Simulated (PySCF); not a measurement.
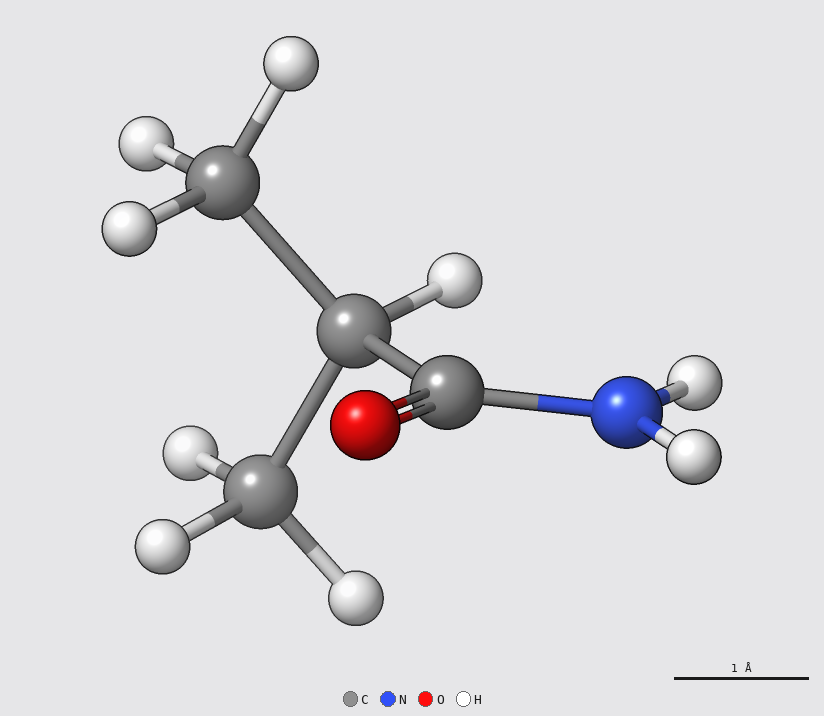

Rendered structure (ball-and-stick style). Double and triple bonds are drawn as two and three sticks.

The computed structure is the end point of a PBE0-D3(BJ)/def2-SVP optimisation. No frequency run is at hand to confirm it as a minimum.

Identify the structure.

It has 15 atoms: 4 carbon, 9 hydrogen, 1 nitrogen and 1 oxygen (C₄H₉NO). Its SMILES string is `CC(C)C(N)=O`. It has no ring. Among its groups: amide. The point group is C1. Coordination: 3 C tetrahedral; 1 C trigonal planar; 1 N trigonal planar.

More results for the same structure follow; atom numbers are the same in all pictures, views and colours differ.

Geometry

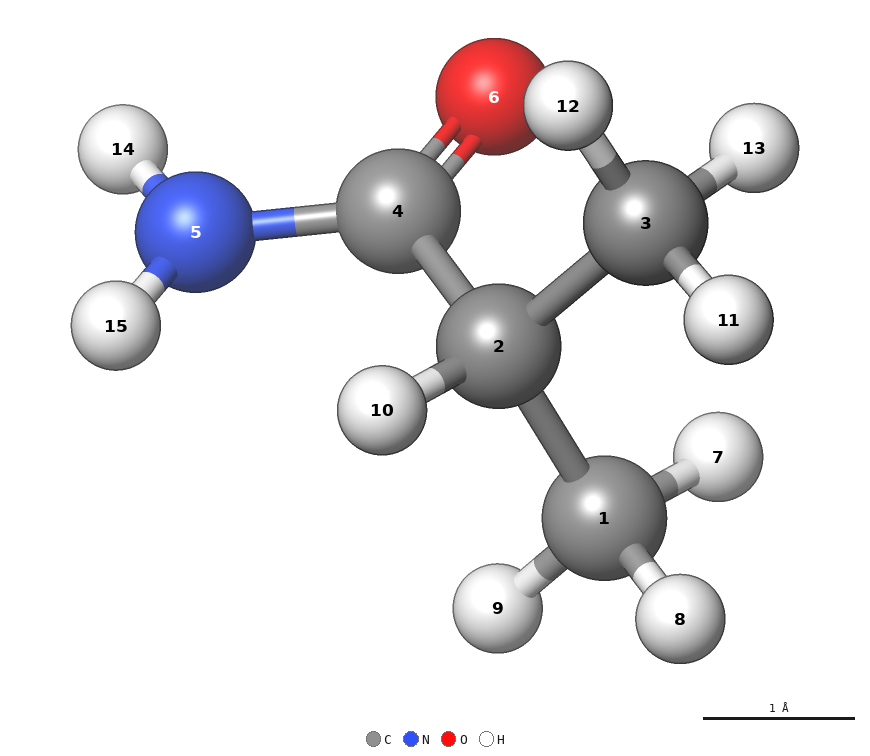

No frequency run is at hand to confirm it as a minimum.

What are the angles C1–C2–H10, C2–C1–H7, C2–C1–H8, C2–C1–H9, C2–C3–H11, C2–C3–H12, C2–C3–H13, C2–C4–N5, C3–C2–C4, C4–C2–H10, C4–N5–H14, N5–C4–O6?

| angle | degrees |
| --- | --- |
| C1–C2–H10 | 108.7 |
| C2–C1–H7 | 109.8 |
| C2–C1–H8 | 110.8 |
| C2–C1–H9 | 111.6 |
| C2–C3–H11 | 110.9 |
| C2–C3–H12 | 111.6 |
| C2–C3–H13 | 109.5 |
| C2–C4–N5 | 115.5 |
| C3–C2–C4 | 109.7 |
| C4–C2–H10 | 109.2 |
| C4–N5–H14 | 118.4 |
| N5–C4–O6 | 122.5 |

Dipole moment

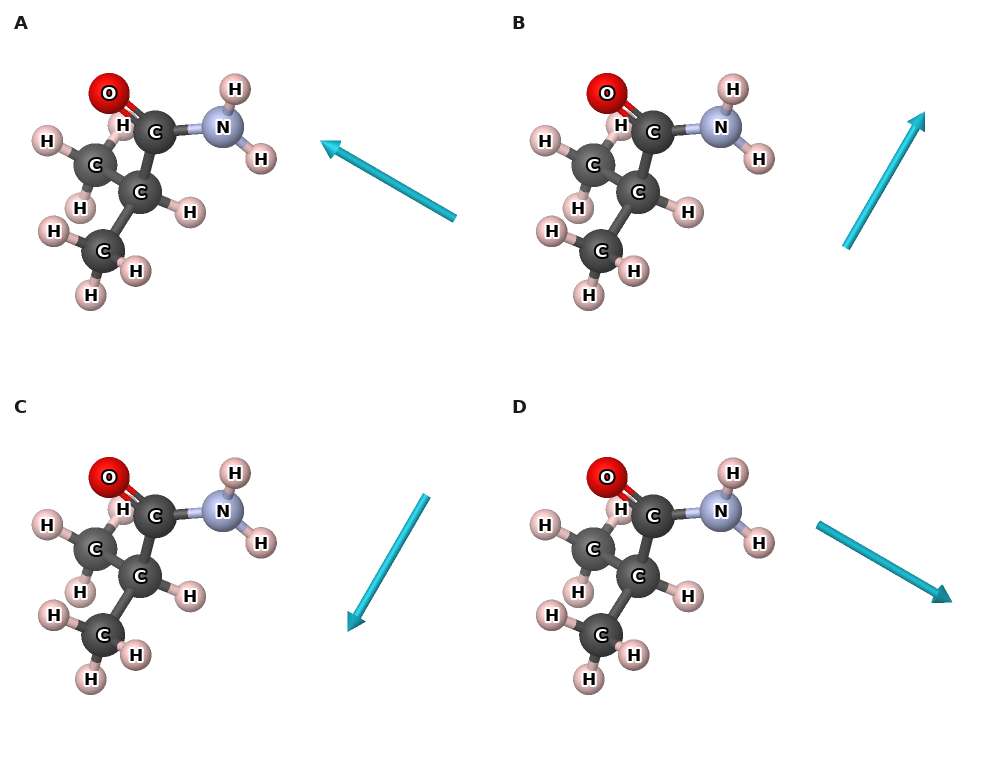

The same molecule four times, each with an arrow. No frequency run is at hand to confirm it as a minimum. Method: PBE0/cc-pVTZ, gas phase (PySCF 2.14.0).

Which arrow points along the dipole moment, from the negative to the positive end?

Answer. D. The dipole moment is 3.63 D.

Charges

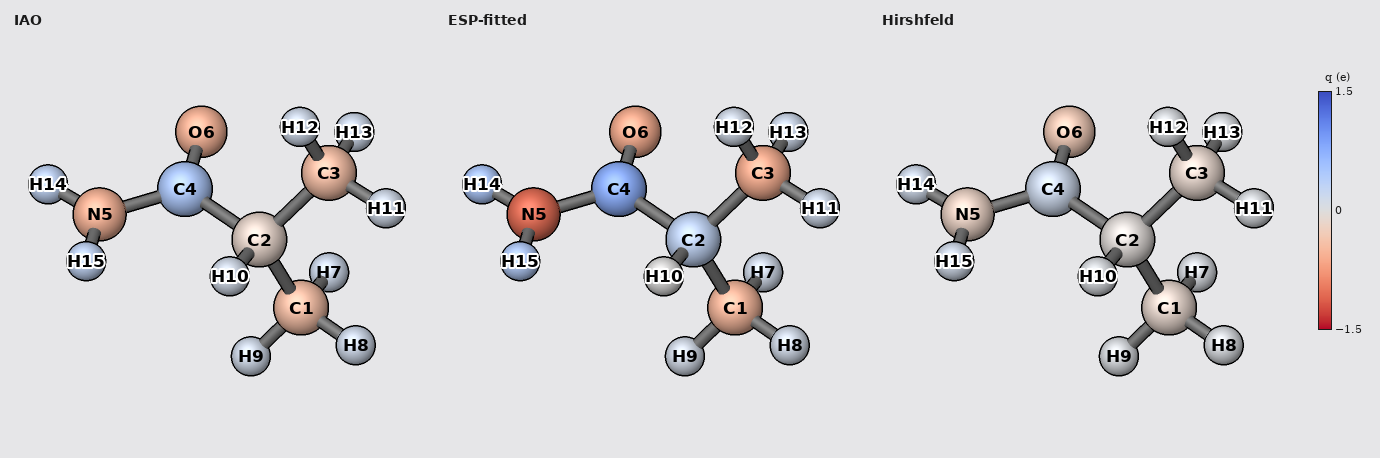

Atomic charges of one calculation by 3 schemes, on one colour scale. No frequency run is at hand to confirm it as a minimum. Method: PBE0/aug-cc-pVDZ (PySCF 2.14.0).

Which scheme gives the most polar picture (largest mean size of the charges)?

Answer. The ESP-fitted charges are the largest in size here, and the Hirshfeld charges the smallest.

On which atom do the schemes disagree most?

Answer. On N5 (from −1.04 to −0.18 e).

List the charges (e), one line for each set of equivalent atoms.

```json
{"atom": "C1", "IAO": "−0.42", "ESP-fitted": "−0.49", "Hirshfeld": "−0.12"}
{"atom": "C2", "IAO": "−0.14", "ESP-fitted": "0.28", "Hirshfeld": "−0.04"}
{"atom": "C3", "IAO": "−0.42", "ESP-fitted": "−0.57", "Hirshfeld": "−0.12"}
{"atom": "C4", "IAO": "0.45", "ESP-fitted": "0.74", "Hirshfeld": "0.17"}
{"atom": "N5", "IAO": "−0.53", "ESP-fitted": "−1.04", "Hirshfeld": "−0.18"}
{"atom": "O6", "IAO": "−0.52", "ESP-fitted": "−0.58", "Hirshfeld": "−0.29"}
{"atom": "H7", "IAO": "0.15", "ESP-fitted": "0.14", "Hirshfeld": "0.05"}
{"atom": "H8", "IAO": "0.14", "ESP-fitted": "0.13", "Hirshfeld": "0.04"}
{"atom": "H9", "IAO": "0.14", "ESP-fitted": "0.11", "Hirshfeld": "0.04"}
{"atom": "H10", "IAO": "0.12", "ESP-fitted": "−0.01", "Hirshfeld": "0.04"}
{"atom": "H11", "IAO": "0.14", "ESP-fitted": "0.15", "Hirshfeld": "0.04"}
{"atom": "H12", "IAO": "0.14", "ESP-fitted": "0.13", "Hirshfeld": "0.04"}
{"atom": "H13", "IAO": "0.16", "ESP-fitted": "0.16", "Hirshfeld": "0.04"}
{"atom": "H14", "IAO": "0.29", "ESP-fitted": "0.45", "Hirshfeld": "0.14"}
{"atom": "H15", "IAO": "0.28", "ESP-fitted": "0.40", "Hirshfeld": "0.14"}
```

NMR shielding

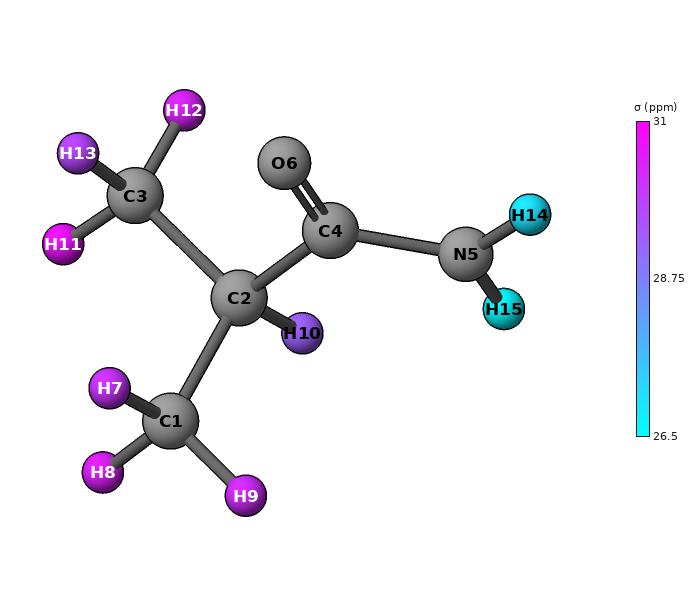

Atoms are coloured by their isotropic NMR shieldings (H only, the others grey). No frequency run is at hand to confirm it as a minimum. Properties computed with GIAO PBE0/aug-cc-pVDZ NMR shielding, non-relativistic, gas phase (PySCF 2.14.0).

List the isotropic NMR shieldings of the H atoms.

```tsv
atom	σ (ppm)
H7	30.08
H8	30.42
H9	30.23
H10	29.29
H11	30.67
H12	30.36
H13	29.74
H14	27.00
H15	26.63
```

Wall time of the runs with 15 atoms in the input: PBE0/aug-cc-pVDZ NMR shielding, 65 s; PBE0/cc-pVTZ NMR shielding, 98 s; PBE0-D3(BJ)/def2-SVP geometry optimisation, 7.8 min. They ran on one thread (processor not recorded). Each time covers all that its run computed.
